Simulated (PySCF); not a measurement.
# GaBH3OF (SMILES [BH2][Ga]([OH])[F]): B3LYP/def2-TZVP

What is the vertical ionisation energy of GaBH3OF at B3LYP/def2-TZVP? Input form: a Python script.

The calculation is run with PySCF 2.14.0.

10 further runs of the same task are left out: 8 that didn't finish, 2 set aside as unsound or not needed.

**1. The molecule**

The species is GaBH3OF (7 atoms), meant as a singlet with charge 0. SMILES: `[BH2][Ga]([OH])[F]`. Geometry: a GFN2-xTB relaxation, a rough one for these elements and not checked as a minimum. This is one conformer, not always the lowest.

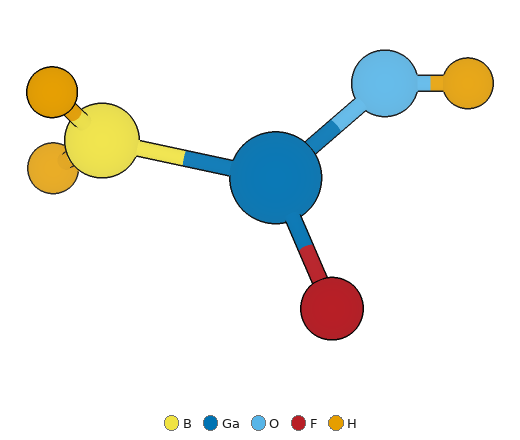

Viewed from a chosen angle; boron yellow, gallium blue, oxygen blue, fluorine red, hydrogen amber.

**2. The energy at B3LYP/def2-TZVP**

Input file input.py:

```python
from pyscf import gto, dft

mol = gto.M(
    atom='''
B       -0.951610       1.215850      -0.304650
Ga       0.043290      -0.550630       0.038340
O        1.721440      -0.617940       0.474790
F       -0.695340      -2.175090      -0.075060
H       -0.992550       1.663180      -1.379050
H       -1.480370       1.768910       0.572330
H        2.355140      -1.304280       0.673310
''',
    max_memory=40,
    spin=0,
    basis='def2-tzvp',
    verbose=3,
)

myscf = dft.RKS(mol, xc='b3lyp')
myscf.conv_tol = 1e-08
myscf.direct_scf_tol = 1e-10
myscf.grids.level = 4
myscf.max_cycle = 60
myscf.kernel()

e_tot = myscf.e_tot
print('E = %.10f Eh' % e_tot)
```

Command:

```bash
$ OMP_NUM_THREADS=1 python input.py
```

The program printed:

```text
converged SCF energy = -2126.75500419975
E = -2126.7550041998 Eh
```

Run time: 60 s. Hardware: 1 thread of Arm Neoverse V1, shared host; peak memory 0.13 GiB.

**3. The doublet cation at the same level**

Input file mol.xyz:

```xyz
7

B     -0.951610     1.215850    -0.304650
Ga     0.043290    -0.550630     0.038340
O      1.721440    -0.617940     0.474790
F     -0.695340    -2.175090    -0.075060
H     -0.992550     1.663180    -1.379050
H     -1.480370     1.768910     0.572330
H      2.355140    -1.304280     0.673310
```

Input file input.py:

```python
from pyscf import gto, dft

molecule = gto.M(
    atom='mol.xyz',
    charge=1,
    basis='def2-tzvp',
    spin=1,
    verbose=4,
    max_memory=40,
)

calc0 = dft.UKS(molecule)
calc0.xc = 'b3lyp'
calc0.grids.level = 4
calc0.direct_scf_tol = 1e-10
calc0.conv_tol = 1e-08
calc0.max_cycle = 60
calc0.kernel()

energy = calc0.e_tot
print(f'total energy: {energy:.8f} hartree')
```

Command:

```bash
$ OMP_NUM_THREADS=1 python input.py
```

The program printed:

```text
PySCF version 2.14.0

[INPUT] num. atoms = 7
[INPUT] num. electrons = 55
[INPUT] charge = 1
[INPUT] spin (= nelec alpha-beta = 2S) = 1
[INPUT] symmetry False subgroup None
[INPUT] Mole.unit = angstrom
[INPUT] Symbol           X                Y                Z      unit          X                Y                Z       unit  Magmom
[INPUT]  1 B     -0.951610000000   1.215850000000  -0.304650000000 AA   -1.798282277397   2.297623508552  -0.575705063849 Bohr   0.0
[INPUT]  2 Ga     0.043290000000  -0.550630000000   0.038340000000 AA    0.081806243932  -1.040539895969   0.072452099616 Bohr   0.0
[INPUT]  3 O      1.721440000000  -0.617940000000   0.474790000000 AA    3.253050139871  -1.167737361414   0.897223066682 Bohr   0.0
[INPUT]  4 F     -0.695340000000  -2.175090000000  -0.075060000000 AA   -1.314002163455  -4.110324396280  -0.141842842910 Bohr   0.0
[INPUT]  5 H     -0.992550000000   1.663180000000  -1.379050000000 AA   -1.875647664937   3.142954695854  -2.606026812081 Bohr   0.0
[INPUT]  6 H     -1.480370000000   1.768910000000   0.572330000000 AA   -2.797493863022   3.342755439004   1.081546952872 Bohr   0.0
[INPUT]  7 H      2.355140000000  -1.304280000000   0.673310000000 AA    4.450569585008  -2.464731989748   1.272371496931 Bohr   0.0

nuclear repulsion = 258.572819339273
number of shells = 61
number of NR pGTOs = 262
number of NR cGTOs = 159
basis = def2-tzvp
ecp = {}

******** <class 'pyscf.dft.uks.UKS'> ********
method = UKS
initial guess = minao
damping factor = 0
level_shift factor = 0
DIIS = <class 'pyscf.scf.diis.CDIIS'>
diis_start_cycle = 1
diis_space = 8
diis_damp = 0
SCF conv_tol = 1e-08
SCF conv_tol_grad = None
SCF max_cycles = 60
direct_scf = True
direct_scf_tol = 1e-10
number electrons alpha = 28  beta = 27
XC library pyscf.dft.libxc version 7.0.0
[... 18 lines left out ...]
WARN: HOMO -0.325400565185554 >= LUMO -0.325400565185546
[... 154 lines left out ...]
converged SCF energy = -2126.34706097768  <S^2> = 0.75931335  2S+1 = 2.0092918
total energy: -2126.34706098 hartree
```

Run time: 4.6 min. Hardware: 1 thread of Arm Neoverse V1, shared host; peak memory 0.13 GiB.

**4. What came out**

Level: B3LYP/def2-TZVP.

| quantity | value |
| --- | --- |
| singlet GaBH3OF: total energy | -2126.75500 Eh |
| singlet GaBH3OF: dipole moment | 1.94 D |
| singlet GaBH3OF: HOMO energy | -8.66 eV |
| singlet GaBH3OF: LUMO energy | -3.17 eV |
| singlet GaBH3OF: HOMO–LUMO gap | 5.49 eV |
| doublet cation: total energy | -2126.34706 Eh |
| doublet cation: HOMO energy (highest over α and β) | -14.94 eV |
| doublet cation: LUMO energy (lowest over α and β) | -13.54 eV |
| doublet cation: ⟨S²⟩ | 0.759 |
| vertical ionisation energy (to the doublet cation) | 11.101 eV |

What this shows: Removing an electron at fixed nuclei costs 11.10 eV (256 kcal/mol). −ε(HOMO) before ionisation, 8.66 eV, is 2.44 eV below this ionisation energy. Mulliken charges (singlet GaBH3OF) run from -0.58 on O3 to +0.53 on Ga2. Mulliken charges (doublet cation) run from -0.37 on O3 to +0.69 on Ga2; they depend strongly on the basis.
